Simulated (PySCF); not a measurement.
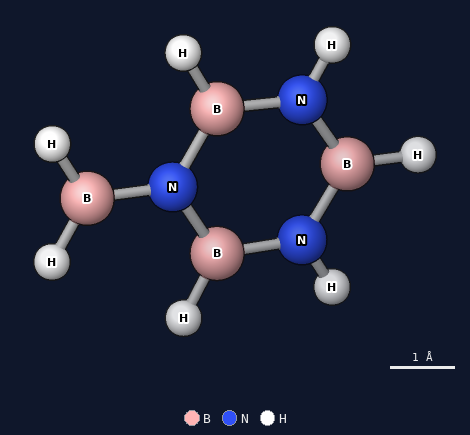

*The structure as given in the input (ball-and-stick view, seen at a tilt).*

Bond lengths as drawn: B–H 1.17 Å, B–N 1.41 to 1.44 Å and H–N 1.01 Å.

**Excited-state calculation, with input and output: B4N3H7**

- system: B4N3H7, SMILES BN1BNBNB1
- method: TDDFT PBE0/3-21G, vertical, gas phase, core orbitals frozen in the response (PySCF 2.14.0)

The geometry comes from this level: GFN2-xTB. It belongs to a series of runs on one base structure; here: PBE0/3-21G; 3 states.

**What the program printed**
```
coarse grid: 11872 points
cycle   1  E = -266.2904895245  dE =  7.957e-01  |g| = 3.830e-01  |ddm| = 3.512e+00
cycle   2  E = -266.2823777238  dE =  8.112e-03  |g| = 4.489e-01  |ddm| = 6.551e-01
cycle   3  E = -266.3251097987  dE = -4.273e-02  |g| = 4.561e-02  |ddm| = 3.826e-01
cycle   4  E = -266.3255978843  dE = -4.881e-04  |g| = 1.041e-02  |ddm| = 4.662e-02
cycle   5  E = -266.3256245140  dE = -2.663e-05  |g| = 3.854e-03  |ddm| = 1.114e-02
cycle   6  E = -266.3256274371  dE = -2.923e-06  |g| = 1.248e-03  |ddm| = 3.997e-03
final grid: 115416 points
cycle   7  E = -266.3288221852  dE = -2.442e-05  |g| = 7.792e-03  |ddm| = 1.894e-02
cycle   8  E = -266.3288127003  dE =  9.485e-06  |g| = 1.047e-02  |ddm| = 1.490e-02
cycle   9  E = -266.3288357604  dE = -2.306e-05  |g| = 3.870e-04  |ddm| = 7.903e-03
cycle  10  E = -266.3288358103  dE = -4.994e-08  |g| = 8.037e-05  |ddm| = 5.332e-04
cycle  11  E = -266.3288358114  dE = -1.017e-09  |g| = 6.177e-05  |ddm| = 1.440e-04
cycle  12  E = -266.3288358122  dE = -8.276e-10  |g| = 4.695e-06  |ddm| = 4.639e-05
```

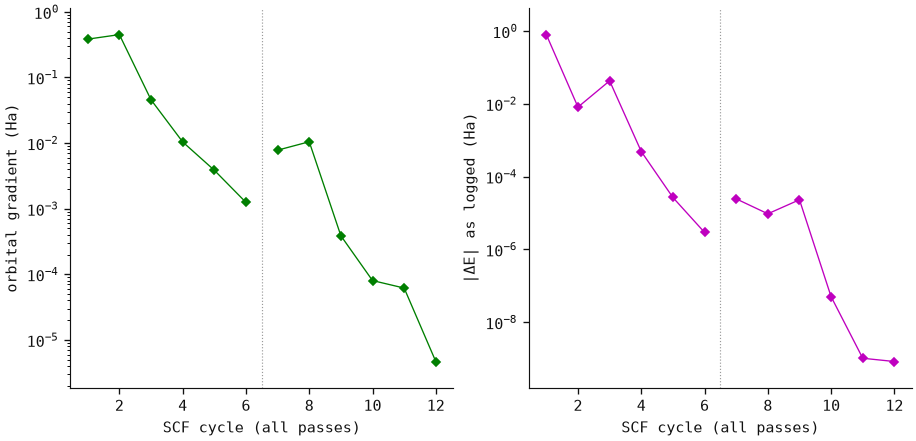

*Convergence of the self-consistent field: orbital gradient and size of the energy change against the SCF cycle. The dotted line marks the change from a coarse to the final integration grid.*

The first 6 cycles use a coarse grid, the final grid takes over at cycle 7, and the field converges after 12 cycles in all.

```
converged SCF energy = -266.3288358122

Static polarisability (au): isotropic 58.130, principal 29.625 63.251 81.515

Singlet excitations
state   eV       nm        f      main configurations
  1   6.3751    194.5   0.00015   H-2->L 0.71, H-1->L 0.24
  2   6.4599    191.9   0.02712   H->L 0.96
  3   7.1799    172.7   0.01443   H-3->L 0.92
```

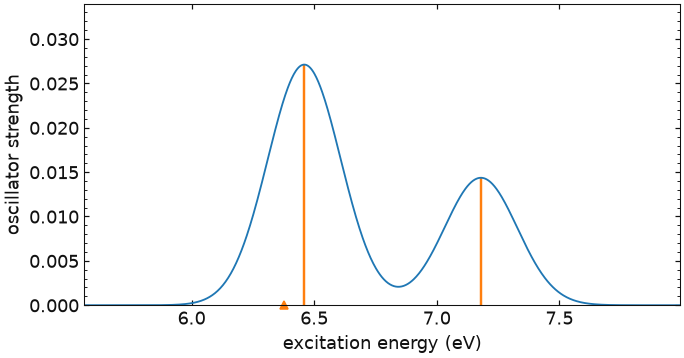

*Computed excitations as sticks (degenerate states added up, dark ones marked on the axis), with a Gaussian envelope of 0.35 eV full width at half maximum, scaled to the tallest.*

Of the 3 states the lowest lies at 6.38 eV (f = 0.000); the strongest line is at 6.46 eV, or 192 nm (f = 0.027).

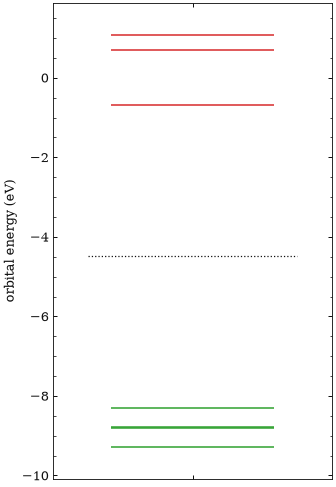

*Orbital energies near the frontier; the dotted line parts filled from empty levels, and levels within 0.02 eV of each other stand side by side.*

Highest filled −8.30 eV, lowest empty −0.67 eV, 7.63 eV apart.

This output came from the following input.

**Input**
```
{"job": {"kind": "uv", "xc": "PBE0", "basis": "3-21G", "nstates": 3, "ntriplets": 0, "tda": false}, "charge": 0, "multiplicity": 1}
B      2.265826     0.024029     0.602924
N      0.896256     0.008849     0.235590
B      0.157976    -1.232115     0.189541
N     -1.206696    -1.207648    -0.173711
B     -1.904171    -0.020287    -0.509792
N     -1.154688     1.181785    -0.460201
B      0.209124     1.235255    -0.097205
H      2.850690     1.038778     0.625099
H      2.804080    -0.978032     0.882789
H      0.677571    -2.251039     0.447817
H     -1.707500    -2.082949    -0.195912
H     -3.038238    -0.030247    -0.811457
H     -1.618317     2.047020    -0.692153
H      0.767408     2.266128    -0.065495
```

The first line tells a small driver script what to run in PySCF; the rest is the geometry in Å.

Launched with:
```bash
OMP_NUM_THREADS=1 python <driver script> task.json out
```

**Results in brief**

```csv
quantity,value
outcome,converged
total energy,−266.328836 hartree
HOMO,−8.30 eV
LUMO,−0.67 eV
dipole moment,2.32 D
mean polarisability,58.13 a.u.
lowest excitation,6.38 eV
hardware,"1 CPU thread, shared host"
wall time,5.4 s
peak memory,0.49 GiB
```

**Remarks**

Settings chosen away from the usual ones: PBE0/3-21G; 3 states.

Hardware used: one thread of Arm Neoverse V2. The machine was shared with other jobs.
